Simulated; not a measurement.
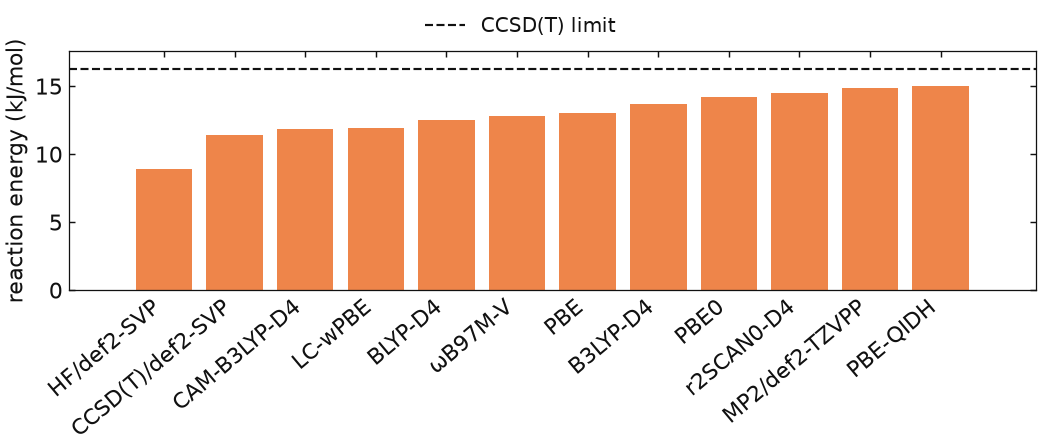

Electronic reaction energy of SnHBrCl₂ ([Cl][SnH]([Cl])[Br]) + HCl (Cl) → SnHCl₃ ([Cl][SnH]([Cl])[Cl]) + HBr (Br) (SMILES in brackets) at several levels (functionals in def2-TZVPP unless a basis is named), isolated molecules at PBE0-D4 triple-zeta geometries, minima by their frequencies, no zero-point or thermal terms. The line is frozen-core CCSD(T) at the basis limit (MP2 extrapolated from triple and quadruple zeta, plus CCSD(T) less MP2 in a smaller set). PBE-QIDH holds a correlation term that converges slowly with the basis, so part of the distance to the limit is basis error. No dispersion term is added to LC-wPBE, PBE, PBE0 and PBE-QIDH. The distance of HF/def2-SVP, CCSD(T)/def2-SVP and MP2/def2-TZVPP to the limit includes basis error. Core potentials past Kr.

Which level comes closest to the line (CCSD(T) limit), and which misses most?

Answer. Closest PBE-QIDH (15.0 kJ/mol), against 16.3 kJ/mol; farthest HF/def2-SVP (8.9 kJ/mol).

Give the values.

Answer.
| level | kJ/mol | less CCSD(T) limit |
| --- | --- | --- |
| HF/def2-SVP | 8.9 | −7.4 |
| CCSD(T)/def2-SVP | 11.4 | −4.9 |
| CAM-B3LYP-D4 | 11.9 | −4.4 |
| LC-wPBE | 12.0 | −4.3 |
| BLYP-D4 | 12.5 | −3.8 |
| ωB97M-V | 12.8 | −3.5 |
| PBE | 13.0 | −3.3 |
| B3LYP-D4 | 13.7 | −2.6 |
| PBE0 | 14.2 | −2.1 |
| r2SCAN0-D4 | 14.5 | −1.8 |
| MP2/def2-TZVPP | 14.9 | −1.4 |
| PBE-QIDH | 15.0 | −1.3 |
| CCSD(T) limit | 16.3 | 0.0 |

Note: no scalar relativity up to krypton; outer-core shells are correlated without core-valence functions, which makes the correlated values less sure; spin-orbit coupling is left out, and with Sn it can shift these values.
